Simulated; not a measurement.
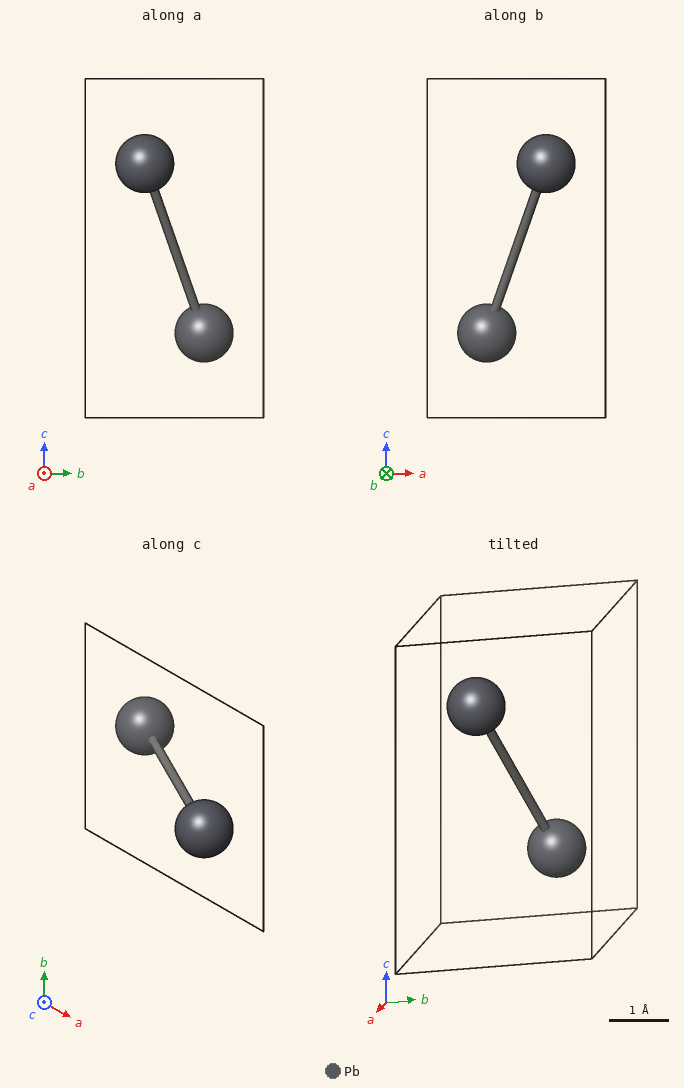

View along the a axis, along the b axis, along the c axis and slightly off an axis, drawn as a ball-and-stick model. The wireframe shows the conventional unit cell.

Lattice parameters: a = 3.541 Å, b = 3.541 Å, c = 5.834 Å, α = 90.00°, β = 90.00°, γ = 120.00°.

Question: From the views, write a table of Wyckoff sites.

Answer: Space group P6_3/mmc (No. 194).
```tsv
atom	site	x	y	z
Pb	2c	0.3333	0.6667	0.2500
```

The structure comes from a structure type filled with this element by a generator (whether the element takes this form wasn't checked). The picture shows the end point of a geometry optimisation with the program, DFT, PBE, PAW with the program's earlier generated frozen-core files (soft_1), scalar-relativistic.

Run time: the run behind this (2 atoms in its input) took 11 s of wall time on one thread of AMD EPYC 7B13 (Zen 3), with a peak memory of 0.4 GiB. The host was shared with other jobs. The program was a development build.
